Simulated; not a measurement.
# Geometry relaxation of Ti3N3Cl (part 3 of 3)

Ti3N3Cl (slab, 7 atoms in the cell); DFT PBE, scalar-relativistic, plane waves, PAW, PAW set soft_1, no spin polarisation; cutoff 420 eV, 9×9×1 k-mesh, Gaussian smearing of 0.1 eV. The structure derives from an entry of the Crystallography Open Database. The input holds or restrains some coordinates.

Geometry of the input (Å; fractional positions):
```
3.0029  0.0000  0.0000
0.0000  3.0029  0.0000
0.0000  0.0000  19.7585
Ti 0.5000  0.5000  0.2024
N  0.0000  0.0000  0.2024
Ti 0.0000  0.0000  0.3072
N  0.5000  0.5000  0.3056
Ti 0.5000  0.5000  0.4077
N  0.0000  0.0000  0.4180
Cl 0.0000  0.0000  0.5060
```

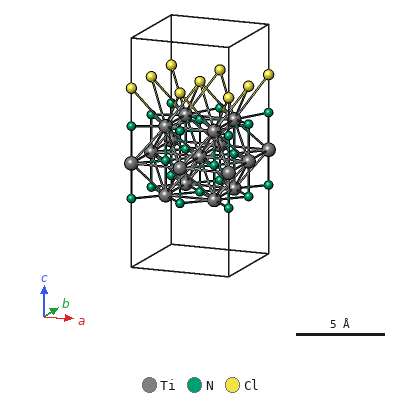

Figure 1. The geometry at step 4 of the log (ball-and-stick view of the 2 × 2 repeat of the cell, with the vacuum cut short, seen slightly off an axis).

### Output, continued
```
SCF iter   1: F=—  HF=-9738.980239 eV  |F-HF|=—  |Δ(HF+E_count)|=         —  Δρ=5.20e-3  dr2=1.01e-1  ethr=1.05e-3  p=-0.264 e·Å  D=-2.68e-1 V/Å  ΔV_dip=5.30 eV  dr2_dipole=5.24e-2  V_vac-E_F(+/−)=7.53/2.22 eV  ⟨swp⟩=2.7  Hψ=1003  notcnv=0  defer=14
efield: sawtooth ramp at fractional position 0.8342 (handed on by an earlier solve), width 0.0400; the density the first Hamiltonian is built on has a dipole p = -0.264 e·Å; the dipole correction subtracts the counter field D = -2.68e-1 V/Å, which shifts the + side's vacuum level by +5.30 eV against the − side's; the planar-averaged density in the ramp window peaks in size at 5.5e-6 e/Å³
preconditioner: auto → LDOS  [insulator: Δε(μ)=0.111 eV  Ē_g=7.567 eV  σ=0.100 eV  W_gap=0.53  n_scr=34 (ndim 8)  ℏωp=16.2 eV  f_vac=0.473  D(μ)=4.49/eV (n_scr^D=24)  ε∞_Penn≈5.6  β→1.0]
SCF iter   2: F=—  HF=-9738.974894 eV  |F-HF|=—  |Δ(HF+E_count)|=   5.35e-3  Δρ=1.69e-3  dr2=6.12e-3  ethr=1.75e-4  p=-0.265 e·Å  D=-2.69e-1 V/Å  ΔV_dip=5.32 eV  dr2_dipole=2.33e-7  V_vac-E_F(+/−)=7.57/2.25 eV  ⟨swp⟩=2.5  Hψ=887  notcnv=0  defer=15
SCF iter   3: F=—  HF=-9738.973999 eV  |F-HF|=—  |Δ(HF+E_count)|=   8.96e-4  Δρ=1.04e-3  dr2=3.02e-3  ethr=1.05e-5  p=-0.269 e·Å  D=-2.73e-1 V/Å  ΔV_dip=5.39 eV  dr2_dipole=1.39e-4  V_vac-E_F(+/−)=7.65/2.26 eV  ⟨swp⟩=3.8  Hψ=841  notcnv=0  defer=15
SCF iter   4: F=—  HF=-9738.973358 eV  |F-HF|=—  |Δ(HF+E_count)|=   6.41e-4  Δρ=3.59e-4  dr2=3.06e-4  ethr=5.20e-6  p=-0.267 e·Å  D=-2.71e-1 V/Å  ΔV_dip=5.35 eV  dr2_dipole=1.10e-5  V_vac-E_F(+/−)=7.61/2.26 eV  ⟨swp⟩=2.6  Hψ=747  notcnv=0  defer=15
SCF iter   5: F=—  HF=-9738.973276 eV  |F-HF|=—  |Δ(HF+E_count)|=   8.11e-5  Δρ=1.08e-4  dr2=2.55e-5  ethr=5.28e-7  p=-0.266 e·Å  D=-2.70e-1 V/Å  ΔV_dip=5.34 eV  dr2_dipole=8.05e-8  V_vac-E_F(+/−)=7.60/2.26 eV  ⟨swp⟩=3.0  Hψ=802  notcnv=0  defer=15
SCF iter   6: F=-9738.973273 eV  HF=-9738.973273 eV  |F-HF|=3.15e-7  |Δ(HF+E_count)|=   3.62e-6  Δρ=2.01e-5  dr2=1.24e-6  ethr=3.06e-8  p=-0.266 e·Å  D=-2.70e-1 V/Å  ΔV_dip=5.33 eV  dr2_dipole=9.71e-8  V_vac-E_F(+/−)=7.60/2.27 eV  ⟨swp⟩=12.7  Hψ=2710  notcnv=0
SCF 8 converged in 6 iterations: F = -9738.973273 eV  dr2 = 1.24e-6
relax step   8: F+E_penalty+E_count = -9738.97327255 eV  Δ(F+E_penalty+E_count) = -3.409e-2 eV  max|allowed force component| = 7.613e-2 eV/Å  Δτ_max = 0.1934 Å  (6 SCF iters, dr2 threshold 1.78e-5 eV, accepted)
SCF iter   1: F=—  HF=-9738.978886 eV  |F-HF|=—  |Δ(HF+E_count)|=         —  Δρ=2.67e-3  dr2=2.12e-2  ethr=3.97e-4  p=-0.266 e·Å  D=-2.70e-1 V/Å  ΔV_dip=5.33 eV  dr2_dipole=1.06e-2  V_vac-E_F(+/−)=7.59/2.25 eV  ⟨swp⟩=2.1  Hψ=889  notcnv=0  defer=9
efield: sawtooth ramp at fractional position 0.8342 (handed on by an earlier solve), width 0.0400; the density the first Hamiltonian is built on has a dipole p = -0.266 e·Å; the dipole correction subtracts the counter field D = -2.70e-1 V/Å, which shifts the + side's vacuum level by +5.33 eV against the − side's; the planar-averaged density in the ramp window peaks in size at 6.3e-6 e/Å³
preconditioner: auto → LDOS  [metal: Δε(μ)=0.103 eV  Ē_g=7.561 eV  σ=0.100 eV  W_gap=0.50  n_scr=34 (ndim 8)  ℏωp=16.2 eV  f_vac=0.469  D(μ)=4.49/eV (n_scr^D=24)  β→1.0]
SCF iter   2: F=—  HF=-9738.977454 eV  |F-HF|=—  |Δ(HF+E_count)|=   1.43e-3  Δρ=9.47e-4  dr2=2.02e-3  ethr=3.65e-5  p=-0.265 e·Å  D=-2.69e-1 V/Å  ΔV_dip=5.32 eV  dr2_dipole=6.58e-5  V_vac-E_F(+/−)=7.59/2.27 eV  ⟨swp⟩=3.0  Hψ=901  notcnv=0  defer=9
SCF iter   3: F=—  HF=-9738.976907 eV  |F-HF|=—  |Δ(HF+E_count)|=   5.47e-4  Δρ=3.69e-4  dr2=4.36e-4  ethr=3.48e-6  p=-0.267 e·Å  D=-2.72e-1 V/Å  ΔV_dip=5.37 eV  dr2_dipole=8.80e-5  V_vac-E_F(+/−)=7.64/2.27 eV  ⟨swp⟩=3.0  Hψ=808  notcnv=0  defer=9
SCF iter   4: F=—  HF=-9738.976818 eV  |F-HF|=—  |Δ(HF+E_count)|=   8.94e-5  Δρ=8.42e-5  dr2=1.88e-5  ethr=7.52e-7  p=-0.266 e·Å  D=-2.71e-1 V/Å  ΔV_dip=5.35 eV  dr2_dipole=5.42e-6  V_vac-E_F(+/−)=7.62/2.27 eV  ⟨swp⟩=3.0  Hψ=786  notcnv=0  defer=9
SCF iter   5: F=—  HF=-9738.976972 eV  |F-HF|=—  |Δ(HF+E_count)|=   1.55e-4  Δρ=2.62e-5  dr2=1.52e-6  ethr=3.25e-8  p=-0.266 e·Å  D=-2.70e-1 V/Å  ΔV_dip=5.34 eV  dr2_dipole=2.70e-8  V_vac-E_F(+/−)=7.62/2.27 eV  ⟨swp⟩=3.0  Hψ=821  notcnv=0  defer=9
SCF iter   6: F=—  HF=-9738.976972 eV  |F-HF|=—  |Δ(HF+E_count)|=   4.22e-8  Δρ=6.23e-6  dr2=2.03e-7  ethr=2.63e-9  p=-0.266 e·Å  D=-2.70e-1 V/Å  ΔV_dip=5.34 eV  dr2_dipole=3.02e-8  V_vac-E_F(+/−)=7.62/2.28 eV  ⟨swp⟩=3.0  Hψ=957  notcnv=0  defer=9
SCF iter   7: F=-9738.976972 eV  HF=-9738.976972 eV  |F-HF|=5.54e-8  |Δ(HF+E_count)|=   3.35e-8  Δρ=4.61e-6  dr2=6.22e-8  ethr=1.72e-10  p=-0.266 e·Å  D=-2.70e-1 V/Å  ΔV_dip=5.34 eV  dr2_dipole=1.03e-8  V_vac-E_F(+/−)=7.62/2.28 eV  ⟨swp⟩=11.2  Hψ=2624  notcnv=0
SCF 9 converged in 7 iterations: F = -9738.976972 eV  dr2 = 6.22e-8
relax step   9: F+E_penalty+E_count = -9738.97697223 eV  Δ(F+E_penalty+E_count) = -3.700e-3 eV  max|allowed force component| = 7.477e-3 eV/Å  Δτ_max = 0.0923 Å  (7 SCF iters, accepted)
SCF converged after 7 iterations
Free energy (F): -9738.976972 eV
Harris-Foulkes:  -9738.976972 eV  (|F-HF|=5.54e-8)
Internal energy: -9738.954501 eV  (E = F + TS)
E sigma→0 (E₀):  -9738.965737 eV
Entropy (-TS):   -0.022471 eV (-3.210 meV/atom)
Fermi energy:    3.279871 eV
Dipole field:    D = -0.270053 V/Å  (p = -0.265895 e·Å, saw-weighted, corrected)
Work function:   Φ+ = 7.6142 eV   Φ− = 2.2783 eV
Levels:          The Fermi level and band energies are counted from a zero that moves with the ramp; work functions are not
--- Per-component energies (eV) ---
  E_band       = -984.993987
  E_kinetic    = 1373.752067
  E_local      = -42785.184003  (includes V_loc(G=0)·N_el)
  E_nonlocal   = 315.425723
  E_hartree    = 20736.781757
  E_xc         = -634.372382
  E_vxc        = -779.157510  (∫ρ·V_xc dr)
  E_paw        = -4165.801974  (= ΣΔE_a)
  E_vpaw       = -578.804677  (= ΣTr[D̂ρ^β])
  E_aug_tail   = 0.002419  (compensation charges beyond the density's cutoff)
  E_efield     = 0.035903  (sawtooth field / dipole correction)
  E_vefield    = -4.612735  (∫n·V_field dr)
  E_ewald      = 15420.405988
  E_smearing   = -0.022471  (= −TS)
  E_closure    = -0.000000  (closes the sum)
  Σ components = -9738.976972   (vs F -9738.976972, Δ=0.00e0)
--- Forces (eV/Å), atoms counted from 1 ---
  atom   1  Ti     0.00000000     0.00000000     1.83287941
  atom   2  N     -0.00000000     0.00000000    -1.79428093
  atom   3  Ti    -0.00000000     0.00000000    -0.01858538
  atom   4  N     -0.00000000     0.00000000    -0.07845562
  atom   5  Ti     0.00000000     0.00000000     1.29656217
  atom   6  N      0.00000000     0.00000000    -1.24563985
  atom   7  Cl     0.00000000     0.00000000     0.00747687
  max |Σ_I F_I| component: 4.33e-5 eV/Å
--- Band table (eV; the first three rows and the last of 15) ---
  k-point 0: bands = ["-54.6696", "-54.5412", "-54.2925", "-31.1544", "-30.9818", "-30.7618", "-30.7618", "-30.6445", "-30.6445", "-30.4982", "-30.4683", "-30.4683", "-13.4794", "-12.2557", "-11.8293", "-11.0001", "-2.6438", "-1.4609", "-0.4009", "-0.2725", "-0.2725", "0.4762", "0.8026", "0.8026", "1.4482", "1.4482", "1.4492", "1.5406", "2.5585", "3.3109", "3.3151", "3.3151", "3.5146", "3.5146", "3.9855", "4.4607"]
  k-point 1: bands = ["-54.6655", "-54.5367", "-54.2901", "-31.1499", "-30.9897", "-30.8005", "-30.7545", "-30.6971", "-30.6370", "-30.5041", "-30.4773", "-30.4675", "-13.3346", "-12.1339", "-11.7037", "-10.9181", "-2.6793", "-1.6827", "-0.9524", "-0.6324", "-0.4643", "-0.0547", "0.3151", "0.3804", "0.8881", "1.4749", "1.5333", "2.2838", "2.9025", "3.0285", "3.3193", "3.3241", "3.5472", "3.5575", "4.4030", "4.8512"]
  k-point 2: bands = ["-54.6550", "-54.5252", "-54.2839", "-31.1471", "-31.0150", "-30.8958", "-30.7979", "-30.7361", "-30.6169", "-30.5785", "-30.4663", "-30.4583", "-12.9432", "-11.8141", "-11.3659", "-10.6983", "-2.8547", "-2.6596", "-1.3578", "-1.3529", "-1.2618", "-0.8185", "-0.5569", "-0.4916", "-0.0219", "1.5775", "1.6966", "2.6232", "3.2076", "3.4548", "3.5053", "3.6823", "3.7560", "4.0624", "4.6141", "4.9547"]
  k-point 14: bands = ["-54.6059", "-54.4740", "-54.2416", "-31.0705", "-31.0411", "-31.0304", "-30.9235", "-30.9115", "-30.8725", "-30.6802", "-30.6788", "-30.5212", "-12.5214", "-11.6674", "-11.0715", "-9.5397", "-2.7267", "-2.5658", "-1.9172", "-1.3189", "-1.2822", "-0.7068", "-0.4035", "-0.3434", "0.5686", "0.6437", "0.6864", "1.3804", "1.7917", "2.7477", "3.8264", "3.8396", "4.6573", "5.5739", "5.6485", "5.6635"]
--- Relaxed structure (9 steps of the walk, 9 accepted, 0 SCFs on fresh bases) ---
  F+E_penalty+E_count = -9738.97697223 eV   max|allowed force component| = 7.477e-3 eV/Å
  atoms:
    - { symbol: Ti, position: [0.5, 0.5, 0.20244457449999997] }
    - { symbol: N, position: [0.0, 0.0, 0.20244457449999997] }
    - { symbol: Ti, position: [0.0, 0.0, 0.30724962049999993] }
    - { symbol: N, position: [0.5, 0.5, 0.3055678855] }
    - { symbol: Ti, position: [0.5, 0.5, 0.40767764059999995] }
    - { symbol: N, position: [0.0, 0.0, 0.41797184819999994] }
    - { symbol: Cl, position: [0.0, 0.0, 0.5756562449805679] }
```

### Trajectory as extended XYZ (Å, eV, eV/Å), 9 frames, from step=1 to step=9
```
7
Lattice="3.0029 0.0000 0.0000 0.0000 3.0029 0.0000 0.0000 0.0000 19.7585" Properties=species:S:1:pos:R:3:forces:R:3 step=1 energy=-9737.25081
Ti    1.5014    1.5014    4.0000    0.0000   0.0000   1.3907
N     0.0000    0.0000    4.0000    0.0000   0.0000  -0.9920
Ti    0.0000    0.0000    6.0708    0.0000   0.0000  -1.3566
N     1.5014    1.5014    6.0376    0.0000   0.0000  -0.2524
Ti    1.5014    1.5014    8.0551    0.0000   0.0000  -1.3106
N     0.0000    0.0000    8.2585    0.0000   0.0000  -2.4850
Cl    0.0000    0.0000    9.9985    0.0000   0.0000   5.0059
7
Lattice="3.0029 0.0000 0.0000 0.0000 3.0029 0.0000 0.0000 0.0000 19.7585" Properties=species:S:1:pos:R:3:forces:R:3 step=2 energy=-9737.64827
Ti    1.5014    1.5014    4.0000    0.0000   0.0000   1.3696
N     0.0000    0.0000    4.0000    0.0000   0.0000  -1.0016
Ti    0.0000    0.0000    6.0708    0.0000   0.0000  -1.2685
N     1.5014    1.5014    6.0376    0.0000   0.0000  -0.3115
Ti    1.5014    1.5014    8.0551    0.0000   0.0000  -0.5669
N     0.0000    0.0000    8.2585    0.0000   0.0000  -2.0898
Cl    0.0000    0.0000   10.0884    0.0000   0.0000   3.8668
7
Lattice="3.0029 0.0000 0.0000 0.0000 3.0029 0.0000 0.0000 0.0000 19.7585" Properties=species:S:1:pos:R:3:forces:R:3 step=3 energy=-9738.20912
Ti    1.5014    1.5014    4.0000    0.0000   0.0000   1.4085
N     0.0000    0.0000    4.0000    0.0000   0.0000  -1.1225
Ti    0.0000    0.0000    6.0708    0.0000   0.0000  -0.9342
N     1.5014    1.5014    6.0376    0.0000   0.0000  -0.3916
Ti    1.5014    1.5014    8.0551    0.0000   0.0000   0.8643
N     0.0000    0.0000    8.2585    0.0000   0.0000  -1.6869
Cl    0.0000    0.0000   10.2884    0.0000   0.0000   1.8627
7
Lattice="3.0029 0.0000 0.0000 0.0000 3.0029 0.0000 0.0000 0.0000 19.7585" Properties=species:S:1:pos:R:3:forces:R:3 step=4 energy=-9738.50580
Ti    1.5014    1.5014    4.0000    0.0000   0.0000   1.6101
N     0.0000    0.0000    4.0000    0.0000   0.0000  -1.4006
Ti    0.0000    0.0000    6.0708    0.0000   0.0000  -0.5702
N     1.5014    1.5014    6.0376    0.0000   0.0000  -0.3632
Ti    1.5014    1.5014    8.0551    0.0000   0.0000   1.3669
N     0.0000    0.0000    8.2585    0.0000   0.0000  -1.8572
Cl    0.0000    0.0000   10.4884    0.0000   0.0000   1.2134
7
Lattice="3.0029 0.0000 0.0000 0.0000 3.0029 0.0000 0.0000 0.0000 19.7585" Properties=species:S:1:pos:R:3:forces:R:3 step=5 energy=-9738.69371
Ti    1.5014    1.5014    4.0000    0.0000   0.0000   1.7316
N     0.0000    0.0000    4.0000    0.0000   0.0000  -1.6044
Ti    0.0000    0.0000    6.0708    0.0000   0.0000  -0.3249
N     1.5014    1.5014    6.0376    0.0000   0.0000  -0.2706
Ti    1.5014    1.5014    8.0551    0.0000   0.0000   1.5426
N     0.0000    0.0000    8.2585    0.0000   0.0000  -1.8720
Cl    0.0000    0.0000   10.6884    0.0000   0.0000   0.7966
7
Lattice="3.0029 0.0000 0.0000 0.0000 3.0029 0.0000 0.0000 0.0000 19.7585" Properties=species:S:1:pos:R:3:forces:R:3 step=6 energy=-9738.84597
Ti    1.5014    1.5014    4.0000    0.0000   0.0000   1.7756
N     0.0000    0.0000    4.0000    0.0000   0.0000  -1.7298
Ti    0.0000    0.0000    6.0708    0.0000   0.0000  -0.1660
N     1.5014    1.5014    6.0376    0.0000   0.0000  -0.1829
Ti    1.5014    1.5014    8.0551    0.0000   0.0000   1.5692
N     0.0000    0.0000    8.2585    0.0000   0.0000  -1.9214
Cl    0.0000    0.0000   10.8884    0.0000   0.0000   0.6554
7
Lattice="3.0029 0.0000 0.0000 0.0000 3.0029 0.0000 0.0000 0.0000 19.7585" Properties=species:S:1:pos:R:3:forces:R:3 step=7 energy=-9738.93918
Ti    1.5014    1.5014    4.0000    0.0000   0.0000   1.8162
N     0.0000    0.0000    4.0000    0.0000   0.0000  -1.7794
Ti    0.0000    0.0000    6.0708    0.0000   0.0000  -0.0781
N     1.5014    1.5014    6.0376    0.0000   0.0000  -0.1254
Ti    1.5014    1.5014    8.0551    0.0000   0.0000   1.4709
N     0.0000    0.0000    8.2585    0.0000   0.0000  -1.5999
Cl    0.0000    0.0000   11.0884    0.0000   0.0000   0.2955
7
Lattice="3.0029 0.0000 0.0000 0.0000 3.0029 0.0000 0.0000 0.0000 19.7585" Properties=species:S:1:pos:R:3:forces:R:3 step=8 energy=-9738.97327
Ti    1.5014    1.5014    4.0000    0.0000   0.0000   1.8293
N     0.0000    0.0000    4.0000    0.0000   0.0000  -1.7925
Ti    0.0000    0.0000    6.0708    0.0000   0.0000  -0.0325
N     1.5014    1.5014    6.0376    0.0000   0.0000  -0.0908
Ti    1.5014    1.5014    8.0551    0.0000   0.0000   1.3550
N     0.0000    0.0000    8.2585    0.0000   0.0000  -1.3446
Cl    0.0000    0.0000   11.2818    0.0000   0.0000   0.0761
7
Lattice="3.0029 0.0000 0.0000 0.0000 3.0029 0.0000 0.0000 0.0000 19.7585" Properties=species:S:1:pos:R:3:forces:R:3 step=9 energy=-9738.97697
Ti    1.5014    1.5014    4.0000    0.0000   0.0000   1.8329
N     0.0000    0.0000    4.0000    0.0000   0.0000  -1.7943
Ti    0.0000    0.0000    6.0708    0.0000   0.0000  -0.0186
N     1.5014    1.5014    6.0376    0.0000   0.0000  -0.0785
Ti    1.5014    1.5014    8.0551    0.0000   0.0000   1.2966
N     0.0000    0.0000    8.2585    0.0000   0.0000  -1.2456
Cl    0.0000    0.0000   11.3741    0.0000   0.0000   0.0075
```

### Key numbers

- outcome: converged under the restraints of the input
- electrons treated: 58
- free energy: −9738.9770 eV
- work function, top face: 7.61 eV
- work function, bottom face: 2.28 eV
- Fermi energy: 3.280 eV
- gap on the k-point mesh: none (metallic)
- final volume: 178.17 Å³
- work function (upper face): 7.61 eV
- largest force (length of the vector) at the end, held atoms and coordinates included: 1.833 eV/Å
- hardware: 2 threads of Intel Xeon (Sapphire Rapids), 32 GiB of memory available, shared host
- wall time: 33 s (CPU time 64 s)
- peak memory: 0.52 GiB
